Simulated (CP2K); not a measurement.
# Acetonitrile: bond lengths and angles

Acetonitrile (C₂H₃N), its geometry optimised with PBE in CP2K. Hydrogen atoms carry no label.

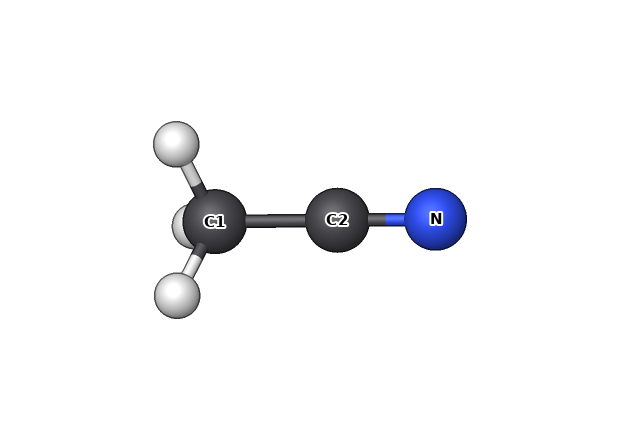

Among the bonds without hydrogen the shortest is a C–N bond with 1.164 Å, the longest a C–C bond with 1.456 Å.

```
 bond  length (Å)
C1–C2       1.456
 C2–N       1.164
```

| angle | degrees |
| --- | --- |
| C1–C2–N | 179.7 |

Measured cost: 3 min on 2 threads of Arm Neoverse V2, shared host (CP2K, relaxation, PBE, C2H3N, 6 atoms, basis TZV2P-MOLOPT).
